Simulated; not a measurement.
# Bands, cutoff and cost in G0W0 for TeWSe (2H monolayer (Janus)), part 2 of 2

Wanted: a G0W0 gap for TeWSe (2H monolayer (Janus)) that is converged in bands and cutoff, or an estimate of the limit.

G0W0 on PBEsol, plane waves, PAW; PAW set soft_1. Known limits of the many-body steps: not at the basis limit; coarse mesh for a sheet; no spin-orbit coupling.

So far. Step 4 (579 empty bands, screening to 90 eV): Against the run with 6×6×1 mesh, 269 empty bands, screening to 54 eV, PAW set soft_1 files, the gap moves by +0.012 eV.

## Step 5: Changing the k mesh: 3×3×1 mesh, 269 empty bands, screening to 54 eV, PAW set soft_1 files

A second mesh at equal bands and cutoff isolates the sampling error. Bands and cutoff differ from the step before, so it is read against an earlier run that matches them.

input.yaml reads:

```yaml
crystal:
  lattice:
    - [3.3814410947, 0.0, 0.0]
    - [-1.6907205473, 2.9284138894, 0.0]
    - [0.0, 0.0, 30.2]
  atoms:
    - { symbol: W, position: [0.3333333333, 0.6666666667, 0.5041438532] }
    - { symbol: Se, position: [0.6666666667, 0.3333333333, 0.5577226774] }
    - { symbol: Te, position: [0.6666666667, 0.3333333333, 0.4422773226] }
  periodic: [true, true, false]
kpoints:
  mp_grid: { grid: [3, 3, 1] }
hamiltonian:
  xc: pbesol
  pseudopotentials: { kind: paw, paw: { folder: soft_1 }, xc_functional: pbe }
scf:
  occupations: { method: fixed }
gw:
  n_empty_bands: 269
  ecut_chi: 54.0
  qp_bands: [v2, c2]
  qp_kpoints: band_edges
  screening: { model: contour_deformation }
```

On the command line:

```sh
dft run input.yaml --threads 4 --pin off --max-ram 17510MiB --backend cpu --events-out ev --progress --plain --runs-dir out
```

Numbers of over 12 decimals in the logs are rounded to 6 here.

Output:

```text
[...]
Crystal: 3 atoms, lattice volume = 299.048 Å³
Basis set: ecut = 420 eV, 5885 PW (Γ)
Bands: 28, of which v1, the nominal top of the filled ones, is band 23 counted from 1 (22 counted from 0)
Symmetry: 6 space group operations
[...]
k-points: 3 of 9 (time reversal used)
[...]
1    24     -3.1094   -12.9555    -3.7936   -17.2763  0.7048    -2.5661    -2.5823  root
     1    25     -2.6155   -14.8478    -3.8839   -19.3774  0.6948    -1.9424    -1.9698  root
     2    22     -7.0343   -18.6304     2.3508   -16.2959  0.6875    -7.0180    -7.0179  root
     2    23     -4.8851   -18.1515     0.9799   -17.3350  0.7010    -4.7227    -4.7216  root
     2    24     -3.4064   -14.4977    -4.2545   -19.4385  0.6924    -2.6900    -2.7201  root
     2    25     -2.5145   -12.7992    -3.7753   -17.0893  0.7102    -1.9843    -1.9997  root
[key lines of the parts left out:]
SCF converged after 10 iterations
Free energy (F): -22584.294818 eV
Fermi energy:    -4.885052 eV
```

Elapsed: 28 s, on 4 threads of Arm Neoverse V1, shared host; peak memory 1.7 GiB.

This step gave:

| Quantity | Value |
| --- | --- |
| bands summed | 292 |
| plane waves in the screening matrix | 241 |
| G0W0 gap on the mesh | 2.002 eV |
| k of the valence top | 0.3333, 0.3333, 0 |
| k of the conduction bottom | 0.3333, 0.3333, 0 |
| starting gap on the mesh | 1.479 eV |
| least direct G0W0 gap on the computed points | 2.002 eV |

Against the run with 6×6×1 mesh, 269 empty bands, screening to 54 eV, PAW set soft_1 files, the gap moves by −0.07 eV. A band edge is found at another k point on this mesh.

## Step 6: Changing the k mesh: 9×9×1 mesh, 269 empty bands, screening to 54 eV, PAW set soft_1 files

Changes to input.yaml since step 5:

```diff
@@ -11,3 +11,3 @@
 kpoints:
-  mp_grid: { grid: [3, 3, 1] }
+  mp_grid: { grid: [9, 9, 1] }
 hamiltonian:
```

Output:

```text
[...]
Crystal: 3 atoms, lattice volume = 299.048 Å³
Basis set: ecut = 420 eV, 5885 PW (Γ)
Bands: 28, of which v1, the nominal top of the filled ones, is band 23 counted from 1 (22 counted from 0)
Symmetry: 6 space group operations
[...]
k-points: 12 of 81 (time reversal used)
[...]
1    25     -2.0650   -12.5836    -3.6101   -16.9335  0.7343    -1.3001    -1.3251  root
[...]
11    22     -7.0512   -18.7385     2.2537   -16.3336  0.7079    -7.2032    -7.2025  root
    11    23     -4.9965   -17.7274     0.3958   -17.4146  0.7305    -4.9136    -4.9134  root
    11    24     -3.4984   -15.2797    -3.4142   -19.4603  0.7258    -2.7144    -2.7321  root
    11    25     -2.5612   -12.7433    -3.6496   -17.0975  0.7362    -1.8389    -1.8566  root
[key lines of the parts left out:]
SCF converged after 10 iterations
Free energy (F): -22584.276796 eV
Fermi energy:    -4.996454 eV
```

Run time: 6.3 min. Hardware: 4 threads; peak memory 2.3 GiB.

Numbers from this step:

| Quantity | Value |
| --- | --- |
| bands summed | 292 |
| plane waves in the screening matrix | 241 |
| G0W0 gap on the mesh | 2.159 eV |
| k of the valence top | 0.3333, 0.3333, 0 |
| k of the conduction bottom | 0.1111, 0.2222, 0 |
| starting gap on the mesh | 1.498 eV |
| least direct G0W0 gap on the computed points | 2.181 eV |

Against the run with 3×3×1 mesh, 269 empty bands, screening to 54 eV, PAW set soft_1 files, the gap moves by +0.16 eV. A band edge is found at another k point on this mesh.

## Step 7: Side by side

Times are wall times on 4 threads of Arm Neoverse V1, shared host, good to a factor of about two.

```csv
mesh,files,frequency,bands summed,cutoff (eV),start (eV),G0W0 (eV),time,host memory (GiB)
6×6×1,PAW set soft_1,contour deformation,118,27,1.497,2.021,29 s,1.0
6×6×1,PAW set soft_1,contour deformation,292,54,1.497,2.075,1.9 min,2.4
6×6×1,PAW set soft_1,contour deformation,602,90,1.497,2.087,8.9 min,6.1
3×3×1,PAW set soft_1,contour deformation,292,54,1.479,2.002,28 s,1.7
9×9×1,PAW set soft_1,contour deformation,292,54,1.498,2.159,6.3 min,2.3
```

How the two edges are built up, in eV (the quasiparticle level is the starting level plus Σx plus Σc less Vxc):

```
      run               edge  start      Σx     Σc     Vxc     Z     QP
118 bands        valence top  -4.99  -17.81   0.87  -17.41  0.73  -4.52
118 bands  conduction bottom  -3.48  -12.87  -2.90  -16.76  0.74  -2.49
292 bands        valence top  -4.99  -17.81   0.48  -17.41  0.73  -4.91
292 bands  conduction bottom  -3.48  -12.87  -3.24  -16.76  0.74  -2.83
602 bands        valence top  -4.99  -17.81   0.26  -17.41  0.72  -5.13
602 bands  conduction bottom  -3.47  -12.87  -3.45  -16.76  0.73  -3.04
```

 Where G0W0 reorders the edges (118 bands, 292 bands and 602 bands), the two states listed lie further apart at the start than the starting gap.

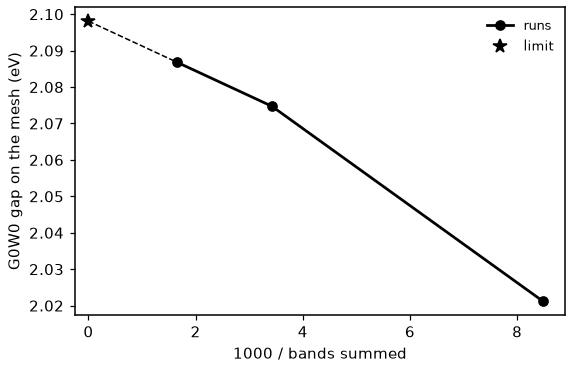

The gap against one over the number of bands; the dashed line carries the two highest rungs to the limit.

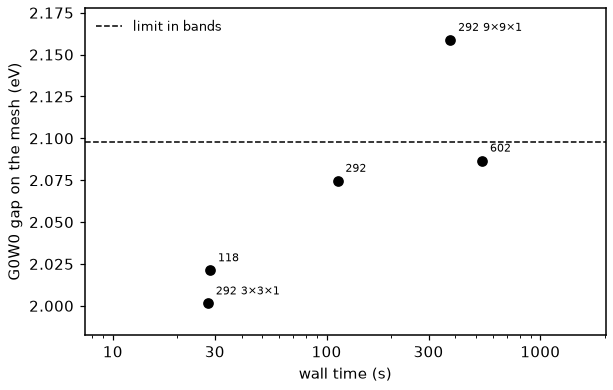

Result against wall time.

## Step 8: Summary of results

```json
{"118 bands, 27 eV": "2.021 eV", "292 bands, 54 eV": "2.075 eV", "602 bands, 90 eV": "2.087 eV", "estimated limit in bands and cutoff": "2.10 eV", "mesh and start": "6×6×1, PBEsol"}
```

**Reading.** A line in one over the bands through the two highest rungs gives 2.10 eV, +0.01 eV from the top rung; the pair below gives 2.11 eV, so the series converges faster than that law. The rungs stand 0.08 eV (118 bands), 0.02 eV (292 bands) and 0.01 eV (602 bands) from it. From 118 to 602 bands the gap moves by +0.07 eV while the time grows 19-fold. Σc changes by −0.61 eV at the valence top and −0.55 eV at the conduction bottom, so the levels themselves move more than the gap between them. On the 3×3×1 mesh in place of 6×6×1 the gap differs by −0.07 eV, of which −0.02 eV is already in the start. On the 9×9×1 mesh in place of 6×6×1 the gap differs by +0.08 eV, of which +0.001 eV is already in the start. The cheapest rung within 0.1 eV of this estimate is that with 118 bands (29 s). The mesh in the plane is coarse for a sheet; gap and any exciton binding can still move on denser ones. The many-body steps are scalar-relativistic: spin-orbit coupling is not in them.

[Paths, hosts, dates, memory and timing lines, banners, echoed tables and standing remarks are left out of the program output.]

[Logs are printed without paths, hosts, clocks, repeated set-up lines and the standing remarks that a program may print on its own settings, such as how far it seeks lower states.]

[Runs of the session that timed out or met a known fault of the program may be left out.]

[Cells called generated may have been cut or substituted from an entry of the Crystallography Open Database or the Materials Project.]

[Hosts, paths, dates, database ids (printed as entryN), source tags and the programs' standing remarks are cut or masked in the printed files.]
